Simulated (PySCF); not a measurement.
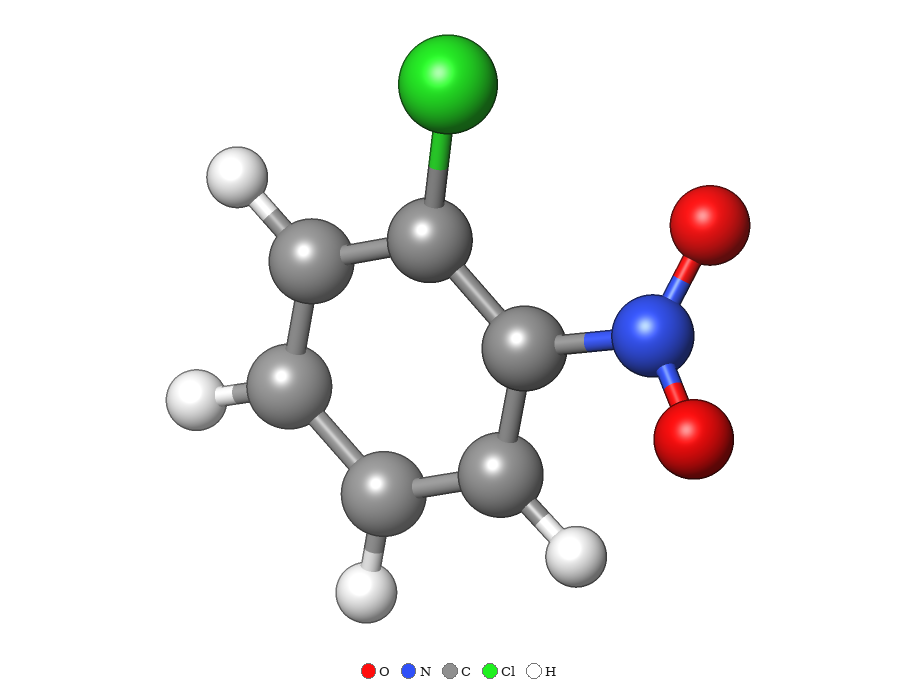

A ball-and-stick model of a molecule.

Give the formula.

Answer. C₆H₄ClNO₂, 14 atoms: 6 carbon, 4 hydrogen, 1 chlorine, 1 nitrogen and 2 oxygen.

How many bonds of each kind are drawn?

Answer. 6 C–C, 4 C–H, 2 N–O, 1 C–N, 1 C–Cl.

Does it have rings?

Answer. Independent rings (smallest set): 1 of 6 members, 1 of them aromatic.

Which point group does it belong to?

Answer. C1.

The parts below concern this one geometry. Atoms keep their numbers from picture to picture. The geometry was computed by an optimisation with PBE0-D3(BJ)/def2-SVP. No frequency run is at hand to confirm it as a minimum.

**Geometry**

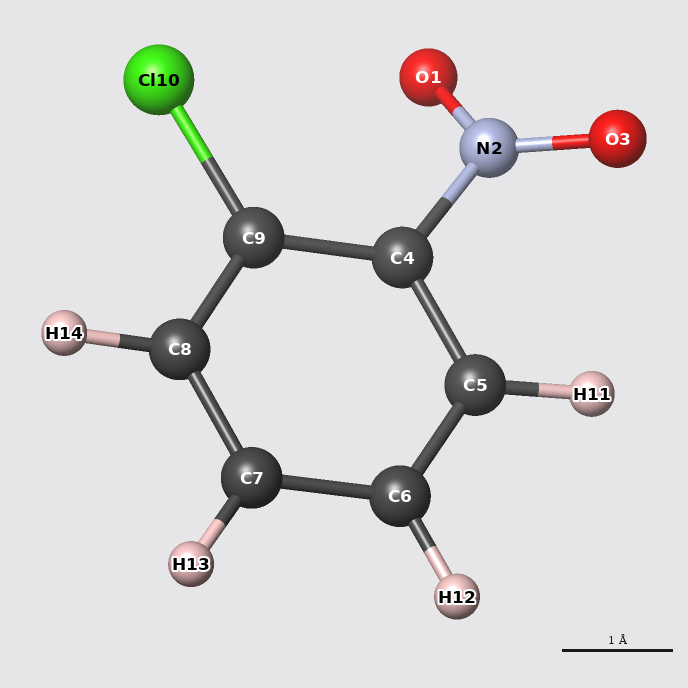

The atoms are numbered. No frequency run is at hand to confirm it as a minimum.

How are the neighbours of atom 2 arranged?

Answer. N2 has 3 neighbours (O1 at 1.21, O3 at 1.21, C4 at 1.47 Å); the arrangement is trigonal planar.

What is the geometry at C6?

Answer. C6 has 3 neighbours (C5 at 1.39, C7 at 1.39, H12 at 1.09 Å); the arrangement is trigonal planar.

What is the geometry at C5?

Answer. C5 has 3 neighbours (C4 at 1.39, C6 at 1.39, H11 at 1.09 Å); the arrangement is trigonal planar.

What is the geometry at C8?

Answer. C8 has 3 neighbours (C7 at 1.39, C9 at 1.40, H14 at 1.09 Å); the arrangement is trigonal planar.

Which bond is the longest?

Answer. C9–Cl10, 1.719 Å.

What is the dihedral angle C5–C6–C7–C8?

Answer. 0° in size, that is syn (eclipsed).

**Ring current**

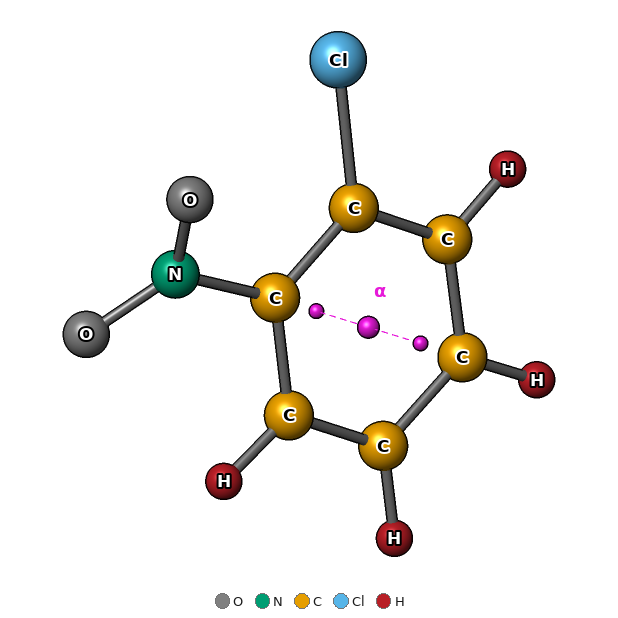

The small points mark where nucleus-independent chemical shifts (NICS) were computed: at the centre of each lettered ring and 1 Å above and below it. No frequency run is at hand to confirm it as a minimum. Properties computed with GIAO B3LYP/pcSseg-1 NMR shielding, non-relativistic, gas phase (PySCF 2.14.0).

Give NICS(0), NICS(1) and the out-of-plane component NICS(1)zz for each ring (means of the two sides).

```
ring  members  NICS(0)  NICS(1)  NICS(1)zz
   α       C6     −9.6    −10.8      −25.6
```

Values in ppm.

What do the values say about the ring currents?

Answer. Ring α: diatropic, as in an aromatic ring. NICS is one index among several.

**Excitation**

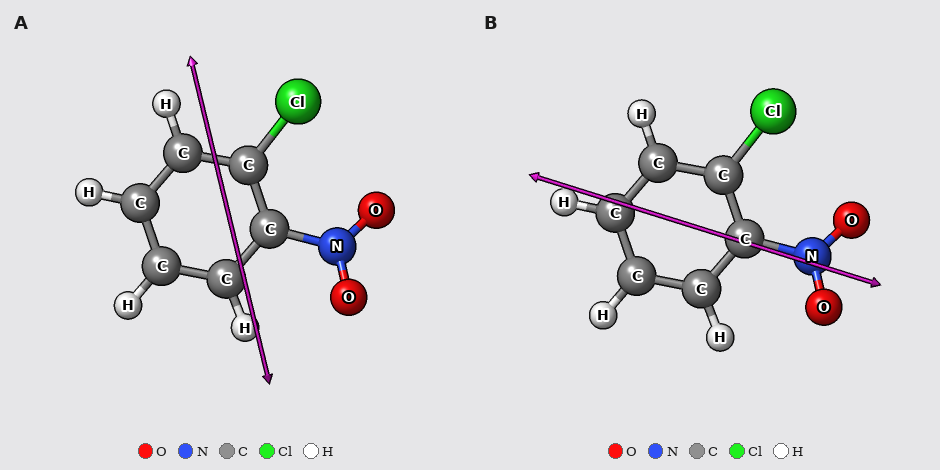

The double arrows show the directions of two transition dipoles from the ground state (lengths mean nothing). No frequency run is at hand to confirm it as a minimum. Properties computed with TDDFT PBE0/def2-SVPD, vertical, gas phase, core orbitals frozen in the response (PySCF 2.14.0).

One belongs to singlet state 1 and one to singlet state 2. Which is which?

Answer. A: state 2, 4.29 eV (289 nm), oscillator strength 0.036, mainly HOMO → LUMO (weight 0.94).
B: state 1, 3.96 eV (313 nm), oscillator strength 0.016, mainly HOMO−1 → LUMO (weight 0.54).

**NMR shielding**

The questions are on isotropic NMR shieldings of the H atoms. No frequency run is at hand to confirm it as a minimum. Properties computed with GIAO B3LYP/pcSseg-1 NMR shielding, non-relativistic, gas phase (PySCF 2.14.0).

Give the isotropic NMR shieldings of the H atoms atom by atom.

```
atom  σ (ppm)
 H11    23.30
 H12    24.11
 H13    23.95
 H14    23.90
```

**Charges**

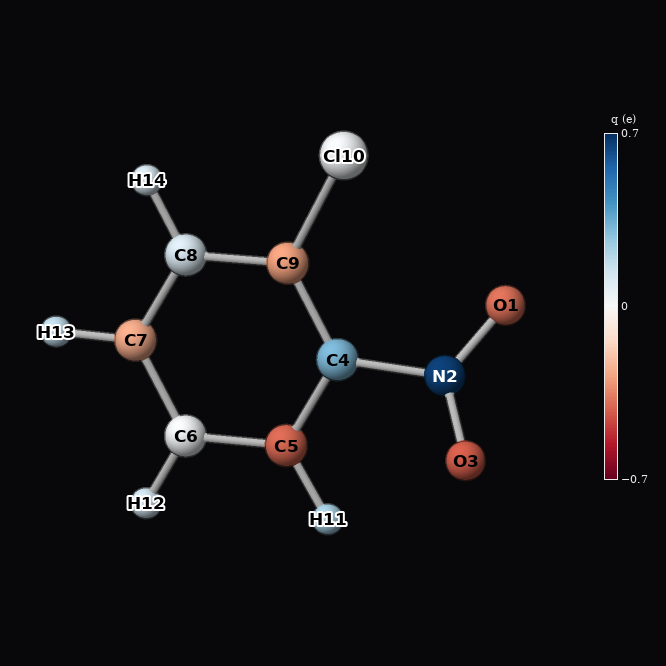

Atoms are coloured by their ESP-fitted charges. No frequency run is at hand to confirm it as a minimum. Level of theory: PBE0/pcSseg-1, gas phase (PySCF 2.14.0).

Give the ESP-fitted charges atom by atom.

| atom | value (e) |
| --- | --- |
| O1 | −0.38 |
| N2 | 0.65 |
| O3 | −0.42 |
| C4 | 0.31 |
| C5 | −0.40 |
| C6 | 0.01 |
| C7 | −0.26 |
| C8 | 0.10 |
| C9 | −0.28 |
| Cl10 | 0.02 |
| H11 | 0.22 |
| H12 | 0.14 |
| H13 | 0.17 |
| H14 | 0.11 |

Wall time of the runs with 14 atoms in the input: B3LYP/pcSseg-1 NMR shielding, 27 s; PBE0/pcSseg-1 NMR shielding, 32 s; PBE0-D3(BJ)/def2-SVP geometry optimisation, 2.3 min; TDDFT PBE0/def2-SVPD, 6.1 min. They ran on one thread of Arm Neoverse V1. Each time covers all that its run computed. The hosts were shared with other jobs, which can slow a run.
